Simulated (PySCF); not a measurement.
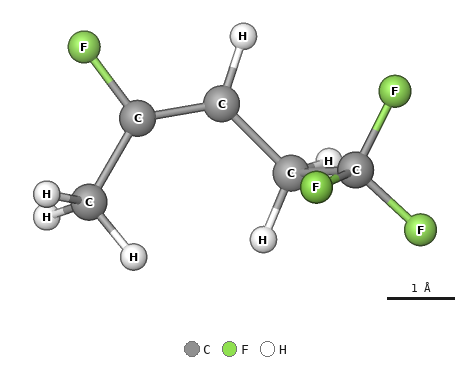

The input geometry (ball-and-stick view, seen at a tilt). Bond lengths as drawn: C–C 1.33 to 1.52 Å, C–F 1.34 to 1.35 Å and C–H 1.08 to 1.09 Å.

Run report: C5H6F4, excited-state calculation

The run: excited-state calculation of C5H6F4. Method and program: TDDFT CAM-B3LYP/def2-SVPD, vertical, gas phase, core orbitals frozen in the response (PySCF 2.14.0).

The geometry comes from this level: GFN2-xTB. It belongs to a series of runs on one base structure; here: CH2 inserted into a C-C bond.

### The input
```
{"job": {"kind": "uv", "xc": "CAM-B3LYP", "basis": "def2-SVPD", "nstates": 8, "ntriplets": 3}, "charge": 0, "multiplicity": 1}
C     -2.092736     0.345984     0.426049
C     -1.008870     1.006044    -0.349629
F     -1.354272     2.253596    -0.745310
C      0.186025     0.564592    -0.714482
C      0.755238    -0.782192    -0.392776
C      1.873430    -0.651168     0.630077
F      2.432662    -1.840444     0.909811
F      2.863418     0.147574     0.213620
F      1.438753    -0.153603     1.796618
H     -2.907605     0.065981    -0.241914
H     -2.486516     1.054527     1.152941
H     -1.734293    -0.534618     0.946766
H      0.831159     1.226791    -1.273483
H      0.009439    -1.459886     0.022042
H      1.189755    -1.235188    -1.287140
```

The first line tells a small driver script what to run in PySCF; the rest is the geometry in Å.

Machine: 1 CPU thread, shared host.

Launched with:
```bash
OMP_NUM_THREADS=1 python <driver script> task.json out
```

### Log
```
coarse grid: 13496 points
cycle   1  E = -592.6453918078  dE =  1.446e+00  |g| = 9.816e-01  |ddm| = 6.106e+00
cycle   2  E = -592.5914831392  dE =  5.391e-02  |g| = 1.216e+00  |ddm| = 2.095e+00
cycle   3  E = -592.8229648618  dE = -2.315e-01  |g| = 7.102e-02  |ddm| = 1.122e+00
cycle   4  E = -592.8236964563  dE = -7.316e-04  |g| = 3.485e-02  |ddm| = 1.418e-01
cycle   5  E = -592.8239366975  dE = -2.402e-04  |g| = 1.138e-02  |ddm| = 6.257e-02
cycle   6  E = -592.8239626596  dE = -2.596e-05  |g| = 2.775e-03  |ddm| = 1.799e-02
cycle   7  E = -592.8239643995  dE = -1.740e-06  |g| = 4.837e-04  |ddm| = 4.788e-03
final grid: 134688 points
cycle   8  E = -592.9106988993  dE = -4.135e-05  |g| = 5.494e-03  |ddm| = 8.386e-02
cycle   9  E = -592.9106973732  dE =  1.526e-06  |g| = 6.534e-03  |ddm| = 1.555e-02
cycle  10  E = -592.9107044579  dE = -7.085e-06  |g| = 4.918e-04  |ddm| = 6.381e-03
cycle  11  E = -592.9107044993  dE = -4.135e-08  |g| = 1.996e-04  |ddm| = 9.406e-04
cycle  12  E = -592.9107045069  dE = -7.683e-09  |g| = 5.394e-05  |ddm| = 3.385e-04
cycle  13  E = -592.9107045075  dE = -5.987e-10  |g| = 1.227e-05  |ddm| = 8.439e-05
```

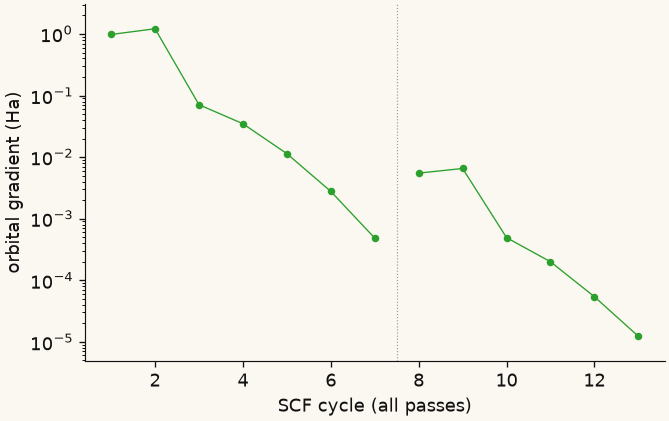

Convergence of the self-consistent field: orbital gradient against the SCF cycle. The dotted line marks the change from a coarse to the final integration grid. The first 7 cycles use a coarse grid, the final grid takes over at cycle 8, and the field converges after 13 cycles in all.

```
converged SCF energy = -592.9107045075

Static polarisability (au): isotropic 64.348, principal 52.600 59.569 80.874

Singlet excitations
state   eV       nm        f      main configurations
  1   7.1660    173.0   0.00721   H->L 0.46, H->L+1 0.45
  2   7.2509    171.0   0.42950   H->L 0.48, H->L+1 0.47
  3   7.8160    158.6   0.00313   H->L+2 0.58, H->L+5 0.16, H->L+3 0.11
  4   8.1085    152.9   0.03346   H->L+3 0.79
  5   8.5616    144.8   0.01327   H->L+5 0.48, H->L+4 0.22, H->L+2 0.14
  6   8.7194    142.2   0.01166   H->L+4 0.56, H->L+2 0.13, H->L+8 0.09
  7   8.9541    138.5   0.00056   H-1->L 0.47, H-1->L+1 0.42
  8   9.1189    136.0   0.01167   H->L+7 0.64, H->L+8 0.21

Triplet excitations (Tamm-Dancoff, eV): 4.3734 7.0440 7.6035
```

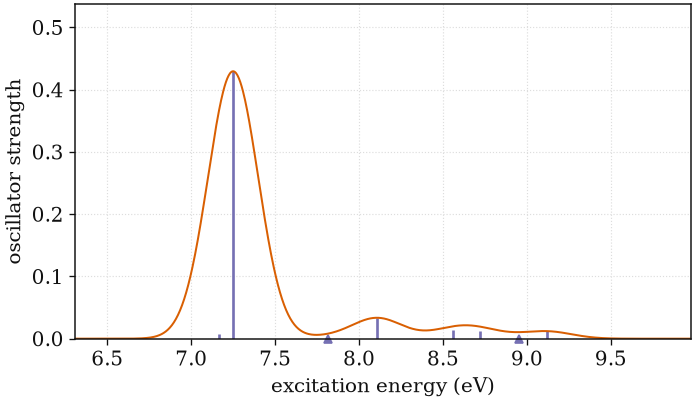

Computed excitations as sticks (degenerate states added up, dark ones marked on the axis), with a Gaussian envelope of 0.35 eV full width at half maximum, scaled to the tallest. Of the 8 states the lowest lies at 7.17 eV (f = 0.007); the strongest line is at 7.25 eV, or 171 nm (f = 0.429).

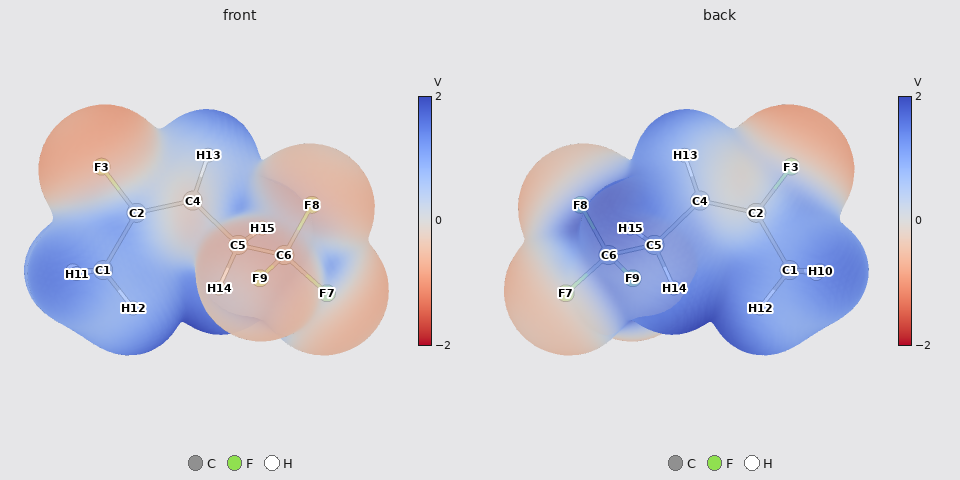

The electrostatic potential painted on the density surface at 0.004 e/bohr³, seen face on and from behind; the colour scale runs from red (negative) to blue (positive). A positive charge is drawn to the negative regions and a negative charge to the positive ones. Its dipole moment is 2.65 D.

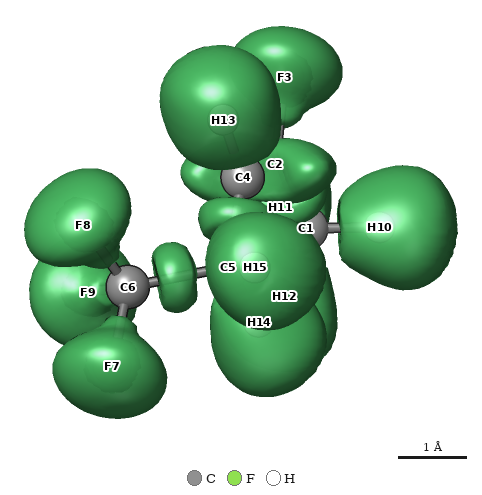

Isosurface of the electron localisation function at 0.75 (green), seen at an oblique angle. Only the valence region is drawn (cores and ρ < 0.01 e/Å³ removed). Values along some short contacts: C–C (1.33 Å): the ELF peaks at about 0.95 between the atoms; a multiple bond by its length, whose ELF region spreads away from the axis.

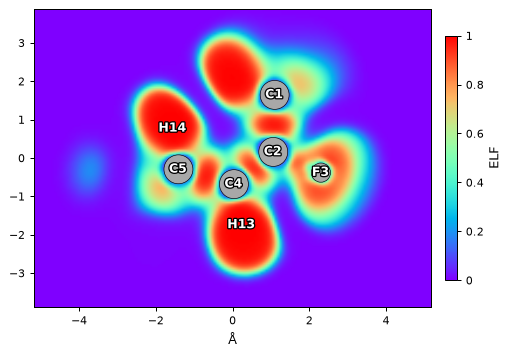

Electron localisation function on the plane of atoms C5, C4 and H13. Grey discs, where drawn, cover atomic cores. Atoms in the plane: C, F and H. C–C (1.33 Å): the ELF peaks at about 0.95 between the atoms; a double or triple bond. C–F (1.35 Å): the ELF peaks at about 0.85 between the atoms, which marks a shared but strongly polarised pair. C–C (1.49 Å): the ELF peaks at about 0.95 between the atoms (a shared electron pair).

### Key numbers

```csv
quantity,value
outcome,converged
total energy,−592.910705 hartree
HOMO,−8.95 eV
LUMO,1.04 eV
dipole moment,2.65 D
mean polarisability,64.35 a.u.
lowest singlet excitation,7.17 eV
wall time,2.1 min
peak memory,1 GiB
```

Hardware used: one thread of Arm Neoverse N1. The machine was shared with other jobs.
